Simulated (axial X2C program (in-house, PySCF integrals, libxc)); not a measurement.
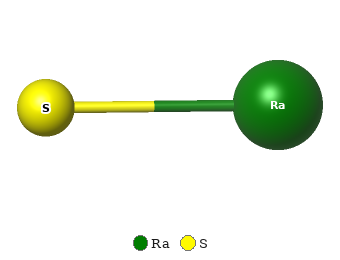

Fig. 1: The molecule at the reference distance of 2.656 Å.

RaS: relativistic diatomic calculation

System: RaS, single determinant with Ω = 0.
Method: BP86, two-component X2C with atomic mean-field Coulomb and Gaunt terms, Ra dyall-v2z, S dyall-v2z (cores contracted) (axial X2C program (in-house, PySCF integrals, libxc)).

## Output
```
two-component X2C + atomic mean field  BP86
basis functions 175  fitting functions 974  grid points 300
iter        total energy     max residual
   1     -25401.809962512     4.82e-01
   2     -25401.811758054     1.83e-02
   3     -25401.815013114     1.04e-01
   4     -25401.815937211     3.83e-02
   5     -25401.816065536     6.84e-03
   6     -25401.816073376     6.28e-03
   7     -25401.816076169     7.84e-04
   8     -25401.816076283     8.33e-04
   9     -25401.816076397     1.01e-04
  10     -25401.816076402     8.88e-05
  11     -25401.816076403     1.36e-05
converged
one-electron -35098.64934561  Coulomb 9919.42800717  exact exchange 0.00000000  xc functional -477.04119032  nuclear repulsion 280.52767808  atomic mean-field constant -26.08122572
```

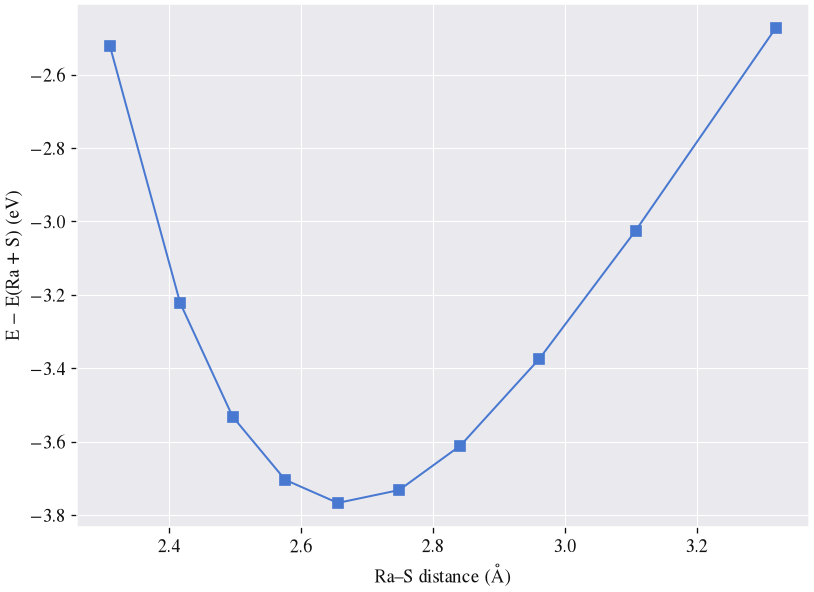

Fig. 2: Energy at 10 bond lengths, for one set of occupations held fixed; the line joins the points. A polynomial of degree 6 through 9 points gives rₑ = 2.671 Å, ωₑ = 355.5 cm⁻¹, ωₑxₑ = 1.0 cm⁻¹ and Bₑ = 0.08438 cm⁻¹. The minimum lies 3.77 eV below Ra + S, each computed as one determinant at the same level.

## Input
```
{"zs": [88, 16], "q": 0, "bas": ["dyall-v2z", "dyall-v2z"], "levels": ["PBE0", "HF", "B3LYP", "BP86"], "cc": false, "r0": 2.67, "npts": 10, "nst": 2, "ntry": 6, "opt": {"nrad": 30, "nth": 6}}
```

The line is the task of a batch: nuclear charges, charge, bases, the levels to run, a first guess of the distance and further settings. This report covers BP86 with spin-orbit coupling. The log is that of the reference distance 2.656 Å.

Launched within a batch (the task file carries these settings):
```bash
python <driver script> task.json out
```

## What the run reported

| quantity | value |
| --- | --- |
| outcome | converged |
| bond length rₑ | 2.671 Å |
| ωₑ | 355.5 cm⁻¹ |
| energy at the minimum | −25401.81613 hartree |
| depth below the fragments | 3.77 eV |
| hardware | 1 thread of Arm Neoverse N1, 98 GiB of memory available, shared host |
| wall time | 1.9 s |
| peak memory | 0.29 GiB |

## What is odd here

The input is odd on purpose: coarse grid (nrad = 30.0) (nth = 6.0). The program ran to the end. Its numbers are those of the input as typed; this run alone doesn't show how far the oddity moves them.
